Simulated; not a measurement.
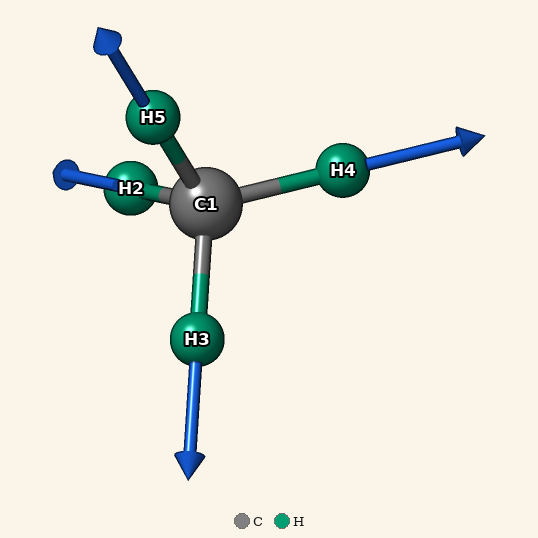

The arrows show one normal mode. Harmonic vibrations computed with RKS PBE0-D4/def2-TZVP at a stationary point of the same level.

> What kind of motion is it?

Mostly in-phase stretching of 4 C–H bonds.

> Estimate its harmonic wavenumber.

3047 cm⁻¹; it is mode 6 of 9 counted from the lowest.

The PBE0-D4/def2-TZVP vibrational analysis behind this (5 atoms in its input) took 2.5 s of wall time on 8 threads of Arm Neoverse V2. The host was shared, and the program was a development build.
